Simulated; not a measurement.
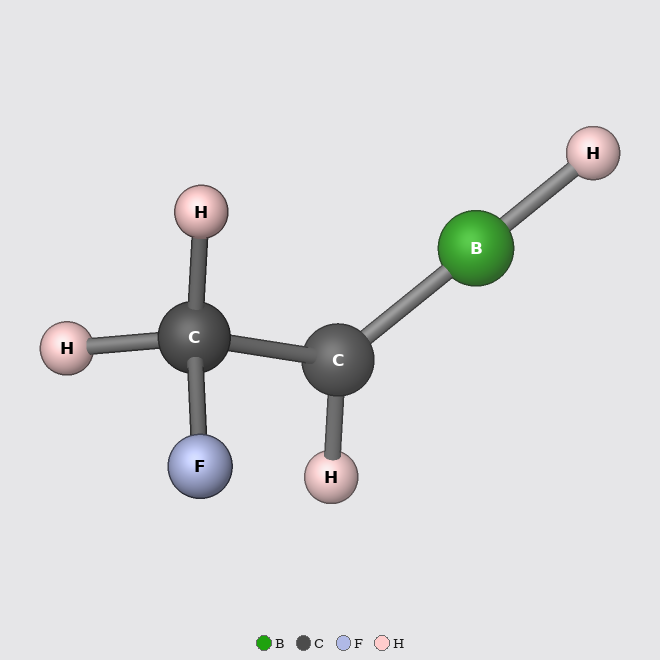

Source: calculation with the program.

Rendered structure (ball-and-stick style). Every bond is drawn as one stick, whatever its order.

Identify the structure.

Formula C2H4BF. The point group is C1. Coordination: 1 B linear; 1 C trigonal planar; 1 C tetrahedral.

Time and hardware: the PBE0-D4/def2-TZVP run behind this (8 atoms in its input) needed 55 s of wall time on 2 threads of Arm Neoverse V1. The host was shared, so the time is rough. The program was a development build.
